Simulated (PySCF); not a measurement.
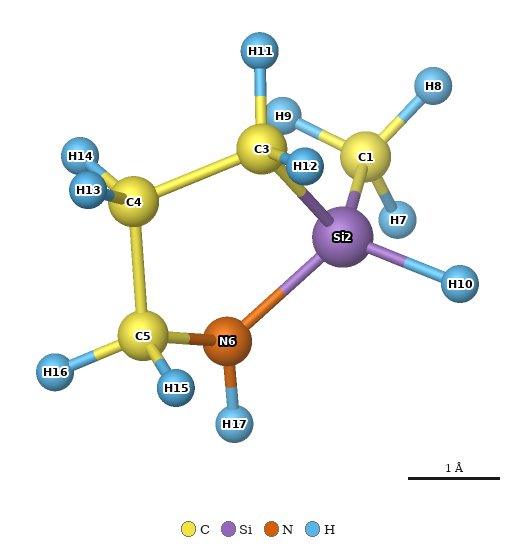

The structure (ball-and-stick view, seen at a tilt; atoms are numbered from 1 in the order of the input). Bond lengths as drawn: C–C 1.53 Å, C–H 1.08 to 1.10 Å, C–N 1.45 Å, C–Si 1.89 to 1.90 Å, H–N 1.01 Å, H–Si 1.48 Å and N–Si 1.72 Å.

# NMR shielding calculation, with input and output: C4H11NSi

System: C4H11NSi.
Method: GIAO PBE0/pcSseg-1 NMR shielding, non-relativistic, gas phase (PySCF 2.14.0).

The run did not end well. The geometry comes from this level: GFN2-xTB.

Log
```
start from random orthonormal orbitals
final grid: 126848 points
cycle   1  E = -397.0060158786  dE = -2.981e+02  |g| = 2.530e+01  |ddm| = 1.638e+02
cycle   2  E = -338.7498690141  dE =  5.826e+01  |g| = 1.164e+01  |ddm| = 7.034e+01
cycle   3  E = -347.9470663600  dE = -9.197e+00  |g| = 2.579e+01  |ddm| = 7.213e+01
cycle   4  E = -261.4463636378  dE =  8.650e+01  |g| = 1.877e+01  |ddm| = 5.797e+01
cycle   5  E = -271.2964427259  dE = -9.850e+00  |g| = 2.489e+01  |ddm| = 5.796e+01
cycle   6  E = -130.8479525981  dE =  1.404e+02  |g| = 2.490e+01  |ddm| = 3.165e+01
cycle   7  E = -199.2238650722  dE = -6.838e+01  |g| = 2.810e+01  |ddm| = 2.931e+01
cycle   8  E = -134.0681000105  dE =  6.516e+01  |g| = 2.544e+01  |ddm| = 2.672e+01
cycle   9  E = -193.3927740773  dE = -5.932e+01  |g| = 2.736e+01  |ddm| = 2.549e+01
cycle  10  E = -133.9258402972  dE =  5.947e+01  |g| = 2.588e+01  |ddm| = 2.533e+01
[... 66 cycles left out ...]
cycle  77  E = -193.1396030324  dE = -6.341e+01  |g| = 2.734e+01  |ddm| = 2.526e+01
cycle  78  E = -129.7281712535  dE =  6.341e+01  |g| = 2.618e+01  |ddm| = 2.526e+01
cycle  79  E = -193.1396021932  dE = -6.341e+01  |g| = 2.734e+01  |ddm| = 2.526e+01
cycle  80  E = -129.7281603957  dE =  6.341e+01  |g| = 2.618e+01  |ddm| = 2.526e+01
cycle  81  E = -193.1396015970  dE = -6.341e+01  |g| = 2.734e+01  |ddm| = 2.526e+01
cycle  82  E = -129.7281526828  dE =  6.341e+01  |g| = 2.618e+01  |ddm| = 2.526e+01
cycle  83  E = -193.1396011735  dE = -6.341e+01  |g| = 2.734e+01  |ddm| = 2.526e+01
cycle  84  E = -129.7281472039  dE =  6.341e+01  |g| = 2.618e+01  |ddm| = 2.526e+01
cycle  85  E = -193.1396008727  dE = -6.341e+01  |g| = 2.734e+01  |ddm| = 2.526e+01
cycle  86  E = -129.7281433119  dE =  6.341e+01  |g| = 2.618e+01  |ddm| = 2.526e+01
SCF not converged, last energy = -129.7281433119
```

This output came from the following input.

The input
```
{"job": {"kind": "nmr", "xc": "PBE0", "basis": "pcSseg-1", "pop": true, "scf": {"guess": "random", "diis": false, "max_cycle": 86}}, "charge": 0, "multiplicity": 1}
C      2.170091     0.061916    -1.158032
Si     0.849910     0.650893     0.066096
C     -0.921697     0.852897    -0.603173
C     -1.649405    -0.387175    -0.086043
C     -1.055042    -0.741426     1.273728
N      0.381235    -0.626571     1.119740
H      3.088609    -0.187212    -0.637983
H      2.402884     0.842913    -1.873455
H      1.854342    -0.816718    -1.711105
H      1.294319     1.896426     0.724225
H     -1.004556     0.928442    -1.684525
H     -1.377499     1.749380    -0.184278
H     -2.727235    -0.233503    -0.012936
H     -1.466747    -1.219332    -0.767300
H     -1.437870    -0.054019     2.042039
H     -1.319859    -1.761545     1.569062
H      0.911522    -0.943335     1.914030
```

The first line tells a small driver script what to run in PySCF; the rest is the geometry in Å.

Command:
```bash
OMP_NUM_THREADS=1 python <driver script> task.json out
```

Outcome

- outcome: not converged
- total energy: −129.728143 hartree
- HOMO: −98.69 eV
- LUMO: −98.62 eV
- dipole moment: 403.63 D
- hardware: 1 CPU thread, shared host
- wall time: 74 s
- peak memory: 0.65 GiB

Diagnosis

Some settings of this run were drawn to be unusual or wrong. The run did not converge. At least one of its steps failed, so the values that rest on that step are not results.

Hardware used: one thread of Arm Neoverse V2. The machine was shared with other jobs.
